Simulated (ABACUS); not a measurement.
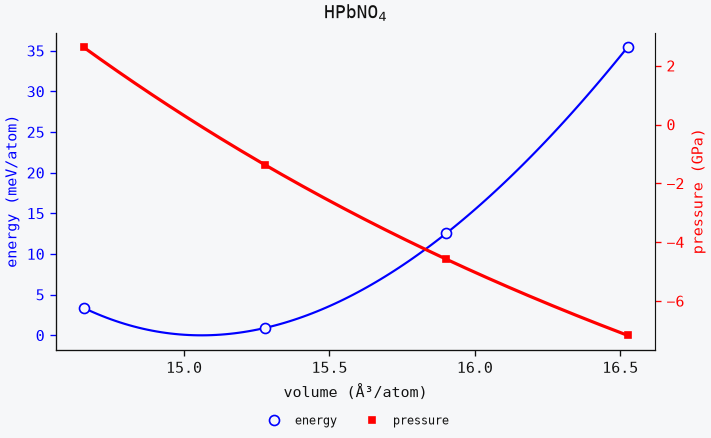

Plotted: energy and pressure against volume for HPbNO₄, space group P1 (No. 1) (cell built by us, not taken from a database).

Cell as given: a = 4.275 Å, b = 5.609 Å, c = 5.670 Å, α = 100.02°, β = 111.92°, γ = 111.82°; 7 atoms.

Calculation (ABACUS 3.10.1): DFT in plane waves or numerical atomic orbitals with pseudopotentials, no spin polarisation; energies at scaled volumes of the given cell, shape and fractions fixed, counted from the fit's minimum, third-order Birch-Murnaghan fit. Level: r2SCAN.

- k mesh: 4×3×3
- occupations: Fermi–Dirac
- smearing width: 0.05 eV
- potentials: SG15 ONCV 1.2 PBE
- wave cutoff: 1320 eV
- density cutoff: 5279 eV
- program settings: basis pw

How stiff is the solid, and where is its volume at rest?

Answer. A third-order Birch–Murnaghan fit gives V0 = 15.06 Å³/atom, B0 = 94.4 GPa and B′ = 4.5.

What does the pressure do across the range?

Answer. It falls from 2.63 GPa at volume 14.65 Å³/atom to −7.17 GPa at 16.53 Å³/atom, and changes sign near 15.06 Å³/atom.

Caveats: coarse k mesh; spin-orbit coupling left out, heavy elements; shape and atomic fractions are frozen while scaling, which makes layered, chain and framework solids too stiff.

Run times: 5 timed runs behind this (r2SCAN equation of state; inputs of 7 atoms) took 4.1 to 18 min of wall time each (median 4.6 min), on 4 MPI ranks of Intel Xeon Platinum 8259CL (Skylake/Cascade Lake). Launch command: `OMP_NUM_THREADS=1 mpirun -np 4 abacus > log`. The hosts were shared with other jobs.
